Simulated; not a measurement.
## What a change does: single-point calculation on CH$_{9}$BOSi

System: CH$_{9}$BOSi.
Method of run 1: RKS SPW92 (LDA)/def2-SVP.

The geometry comes from this level: PBE0-D4/def2-TZVP. Text and figures count atoms from 1; the logs count them from 0 in places.

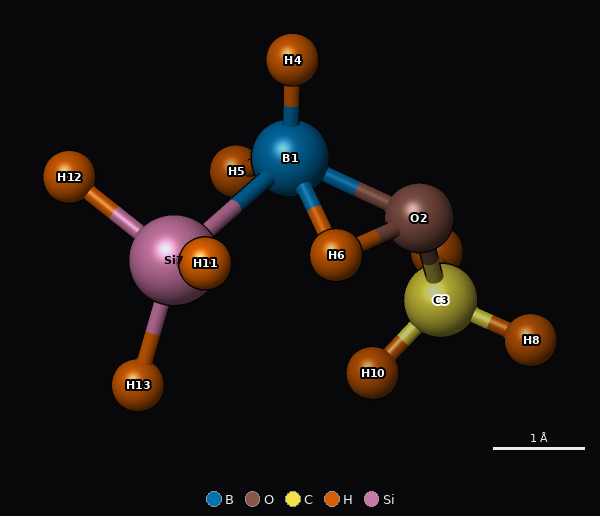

Fig. 1: The structure as given in the input (ball-and-stick view, seen at a tilt; atoms are numbered from 1 in the order of the input).

The input, run 1:
```yaml
crystal:
  periodic: [false, false, false]
  atoms:
    - {symbol: B, position_ang: [-0.778334, -0.117953, 0.613141]}
    - {symbol: O, position_ang: [0.524147, 0.643933, 1.027276]}
    - {symbol: C, position_ang: [0.791749, 1.814188, 0.273683]}
    - {symbol: H, position_ang: [-1.240382, -0.716938, 1.541699]}
    - {symbol: H, position_ang: [-1.504234, 0.521093, -0.099451]}
    - {symbol: H, position_ang: [0.553632, -0.355980, 0.299462]}
    - {symbol: Si, position_ang: [-0.222270, -1.731501, -0.736841]}
    - {symbol: H, position_ang: [1.745596, 2.223255, 0.608788]}
    - {symbol: H, position_ang: [-0.004901, 2.544582, 0.434817]}
    - {symbol: H, position_ang: [0.849089, 1.592773, -0.797998]}
    - {symbol: H, position_ang: [0.652906, -2.826413, -0.232484]}
    - {symbol: H, position_ang: [-1.616617, -2.236278, -0.832991]}
    - {symbol: H, position_ang: [0.249619, -1.354761, -2.099100]}
basis:
  gaussian: {orbitals: def2-SVP}
hamiltonian: {xc: lda}
```

Launched with:
```bash
dft run in.yaml --threads 4 --pin off --events-out ev --progress --plain --max-ram 9574MiB
```

Hardware: 4 threads of Arm Neoverse V1, 23 GiB of memory available, shared host.

Output (run 1):
```
Functional definition: SPW92
  exchange = slater_x
  correlation = pw_c
1173 factors; their error is unknown
mean field evaluation 1: about -11704.9883 eV, gradient 4.8e1 eV
mean field evaluation 2: about -11695.5375 eV, gradient 8.1e1 eV
mean field evaluation 4: about -11711.4330 eV, gradient 5.4e0 eV
mean field evaluation 8: about -11711.5039 eV, gradient 6.0e-2 eV
mean field evaluation 16: about -11711.4431 eV, gradient 3.3e-5 eV
mean field -11711.44313394 eV, -430.3875968709 hartree, gradient 3.3e-5 eV, S^2 0.000000; 0 other end points of the search recorded, 0 dependent functions left out
reference -11711.44316982 eV, -430.3875981896 hartree; 21, 21 occupied and 84, 84 virtual orbitals, 1173 factors
Total energy: -11711.44316982 eV, -430.3875981896 hartree
```

The input of run 2 differs as follows (lines with − go, lines with + come):
```diff
-    - {symbol: B, position_ang: [-0.778334, -0.117953, 0.613141]}
-    - {symbol: O, position_ang: [0.524147, 0.643933, 1.027276]}
-    - {symbol: C, position_ang: [0.791749, 1.814188, 0.273683]}
-    - {symbol: H, position_ang: [-1.240382, -0.716938, 1.541699]}
-    - {symbol: H, position_ang: [-1.504234, 0.521093, -0.099451]}
-    - {symbol: H, position_ang: [0.553632, -0.355980, 0.299462]}
-    - {symbol: Si, position_ang: [-0.222270, -1.731501, -0.736841]}
-    - {symbol: H, position_ang: [1.745596, 2.223255, 0.608788]}
-    - {symbol: H, position_ang: [-0.004901, 2.544582, 0.434817]}
-    - {symbol: H, position_ang: [0.849089, 1.592773, -0.797998]}
-    - {symbol: H, position_ang: [0.652906, -2.826413, -0.232484]}
-    - {symbol: H, position_ang: [-1.616617, -2.236278, -0.832991]}
-    - {symbol: H, position_ang: [0.249619, -1.354761, -2.099100]}
+    - {symbol: B, position_ang: [-0.978606, -0.207061, 0.619670]}
+    - {symbol: O, position_ang: [0.342040, 0.650761, 1.066364]}
+    - {symbol: C, position_ang: [0.882806, 1.543048, 0.079765]}
+    - {symbol: H, position_ang: [-1.269836, -0.786546, 1.637473]}
+    - {symbol: H, position_ang: [-1.769591, 0.644065, 0.299582]}
+    - {symbol: H, position_ang: [1.019635, 0.030423, 1.360364]}
+    - {symbol: Si, position_ang: [-0.439517, -1.499510, -0.847923]}
+    - {symbol: H, position_ang: [1.724829, 2.079624, 0.515590]}
+    - {symbol: H, position_ang: [0.080351, 2.231998, -0.169695]}
+    - {symbol: H, position_ang: [1.184081, 0.989501, -0.811244]}
+    - {symbol: H, position_ang: [0.872605, -2.161234, -0.518378]}
+    - {symbol: H, position_ang: [-1.428489, -2.601941, -1.022181]}
+    - {symbol: H, position_ang: [-0.220308, -0.913130, -2.209386]}
```

What does this change do to the results?

With the same method and basis, run 2 lies 17.0 kcal/mol lower.

Output (run 2):
```
Functional definition: SPW92
  exchange = slater_x
  correlation = pw_c
1173 factors; their error is unknown
mean field evaluation 1: about -11705.6701 eV, gradient 4.8e1 eV
mean field evaluation 2: about -11701.0310 eV, gradient 6.6e1 eV
mean field evaluation 4: about -11712.1954 eV, gradient 4.7e0 eV
mean field evaluation 8: about -11712.2399 eV, gradient 4.2e-2 eV
mean field evaluation 16: about -11712.1820 eV, gradient 2.7e-5 eV
mean field -11712.18195062 eV, -430.4147478831 hartree, gradient 2.7e-5 eV, S^2 0.000000; 0 other end points of the search recorded, 0 dependent functions left out
reference -11712.18198821 eV, -430.4147492648 hartree; 21, 21 occupied and 84, 84 virtual orbitals, 1173 factors
Total energy: -11712.18198821 eV, -430.4147492648 hartree
```

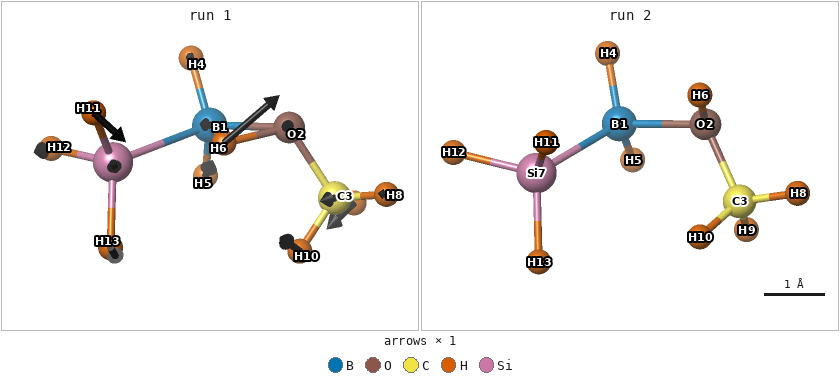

Fig. 2: The two input geometries at one scale (ball-and-stick view, seen at a tilt). The black arrows on the first give the shifts of the atoms after the best rigid fit, at true length. The largest move after the best rigid fit is that of H6, 1.24 Å. Largest moves by element: H 1.24 Å, C 0.34 Å, Si 0.31 Å, B 0.24 Å, O 0.23 Å. Among the contacts that change: B1–H6 1.389 → 2.144 Å, O2–H6 1.237 → 0.965 Å, B1–Si7 2.176 → 2.029 Å, B1–O2 1.565 → 1.637 Å.

The two runs side by side:

| quantity | run 1 | run 2 |
| --- | --- | --- |
| outcome | converged | converged |
| total energy (hartree) | −430.387598 | −430.414749 |
| basis functions | 105 | 105 |
| wall time (shared host) | 0.55 s | 0.55 s |
